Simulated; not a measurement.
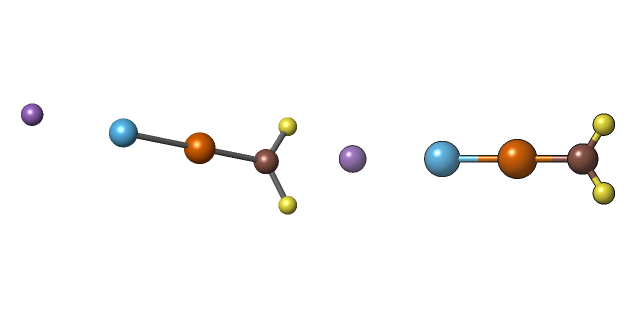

Simulated data, not a measurement (program: the program).

Both panels show the same species. Colours: carbon brown, aluminium orange, fluorine purple, chlorine blue, hydrogen yellow.

State: charge −1, singlet.

What does the picture show?

Formula CH₂AlClF⁻. Judged by distances it falls into 2 fragments: CH2AlCl, F. All atoms lie on one plane. Coordination: 1 C trigonal planar; 1 Al linear.

Run time: a run of the PBE0-D4/def2-TZVPD calculation behind this (6 atoms in its input) took 85 s of wall time on 2 threads of Arm Neoverse V2. The host was shared, and the program was a development build.
